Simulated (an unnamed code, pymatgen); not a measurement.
**BaRu2N2: how the pattern answers Mg in place of Ba**

Space group I4/mmm (no. 139), a = 3.6977 Å, c = 11.3332 Å.

| site | atom | x | y | z |
| --- | --- | --- | --- | --- |
| 2a | Ba | 0 | 0 | 0 |
| 4d | Ru | 1/2 | 0 | 1/4 |
| 4e | N | 0 | 0 | 0.3394 |

The structure is made up (other elements in a known structure type) and was relaxed with DFT (PBE) in that symmetry; it need not be stable.

Calculated pattern (pymatgen): kinematic powder X-ray diffraction, neutral independent atoms without anomalous dispersion, Lorentz-polarisation factor of an unpolarised beam without monochromator, no thermal factor.

Radiation: X-rays of λ = 0.3542 Å; lines of intensity 0.5 or more. Sites are counted in the order of the table. The series: Mg in place of Ba, at the fixed cell. At x = 0.5 the mixed sites hold 0.5 Ba, 0.5 Mg (multiplicity 2), and the other members scale with x.

Line positions don't change along the series; relative intensities do.

```csv
2θ (°),hkl,x = 0,0.1,0.5
3.58,002,16.0,21.2,56.0
5.78,101,33.6,29.7,14.2
7.17,004,38.1,38.1,37.9
7.69,103,31.3,29.1,19.9
7.77,110,1.4,2.2,8.7
8.56,112,100.0,100.0,100.0
10.52,105,8.2,7.3,3.8
10.58,114,4.3,5.7,15.3
10.76,006,<0.5,0.5,2.0
10.99,200,31.0,31.2,32.1
11.57,202,2.9,4.0,11.1
12.43,211,9.7,8.6,4.3
13.14,204,30.1,30.1,29.9
13.28,116,35.5,35.7,36.5
13.43,213,12.6,11.6,7.5
13.72,107,3.5,3.1,1.5
14.36,008,6.1,6.1,6.1
15.24,215,5.9,5.3,2.8
15.41,206,<0.5,0.8,2.9
15.57,220,10.9,10.9,11.2
15.98,222,1.0,1.4,4.0
```

Among lines that reach an intensity of 2 and stay in both lists, at x = 0.5 110 rises most in proportion (1.4 to 8.7) and 101 falls most (33.6 to 14.2). Each list is scaled to its own strongest line, so a change of that line moves all others; ratios of lines are what counts.

The contrast between Ba and Mg is 44 electrons for X-rays and 0.30 fm for neutrons (5.07 and 5.375 fm).

**Question.** A further sample has I(110) = 6.45 and I(101) = 17.93. What is x?

The ratio I(110)/I(101) runs 0.041 at 0, 0.074 at 0.1, 0.612 at 0.5. The sample's 0.360 interpolates to 0.399 on a logarithmic scale of the ratio; the value used was 0.4.

The same ends with neutrons of λ = 1.225 Å (no thermal factor), 2θ from 0° to 65°, the lines of either list (24 at most); a dash means not among the strongest:

```csv
2θ (°),hkl,x = 0,0.5
12.41,002,58.7,56.9
20.07,101,7.5,6.9
24.97,004,2.8,2.9
26.80,103,100.0,100.0
27.09,110,8.3,8.4
29.90,112,17.6,17.9
37.18,114,41.5,40.3
38.69,200,64.5,64.2
40.79,202,24.0,23.2
43.96,211,3.4,3.2
46.60,204,3.6,3.7
47.16,116,88.8,88.4
47.70,213,69.9,69.9
48.78,107,4.0,3.8
51.23,008,3.1,3.1
55.24,206,4.2,4.3
55.88,220,34.5,34.3
57.48,222,13.5,13.0
58.91,118,7.6,7.3
61.84,109,21.2,21.3
62.13,224,2.3,2.3
63.03,303,22.4,22.4
63.18,310,3.8,3.8
63.94,217,5.3,5.0
```

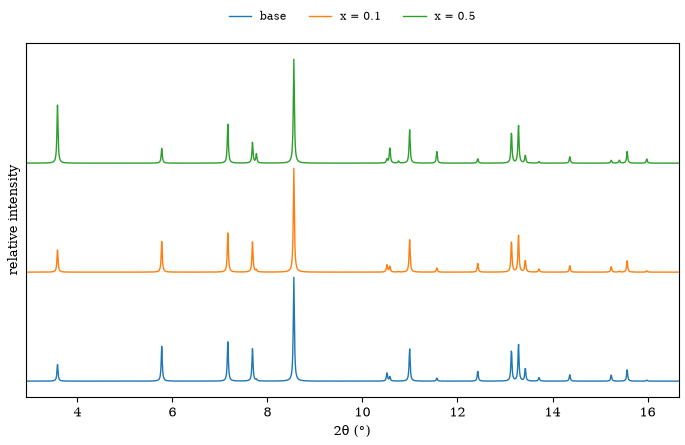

The series, stacked from the base upward.

Wall times in the study that this comes from, which may hold more runs than are used here (BaRu2N2), all on 4 threads of Arm Neoverse V1, shared host:

| program | run | level | atoms | k-mesh | cutoff | runs | wall time |
| --- | --- | --- | --- | --- | --- | --- | --- |
| pymatgen | X-ray powder pattern | – | – | – | – | 4 | 1.5 to 1.6 s each |
| pymatgen | neutron powder pattern | – | – | – | – | 2 | 1.5 to 1.6 s each |
| unnamed code | cell relaxation | PBE | 5 | 10×10×10 | 420 eV | 1 | 36 s |

[Logs are printed without paths, hosts, clocks, repeated set-up lines and the standing remarks that a program may print on its own settings, such as how far it seeks lower states.]

[A formula made up here can match a known compound.]
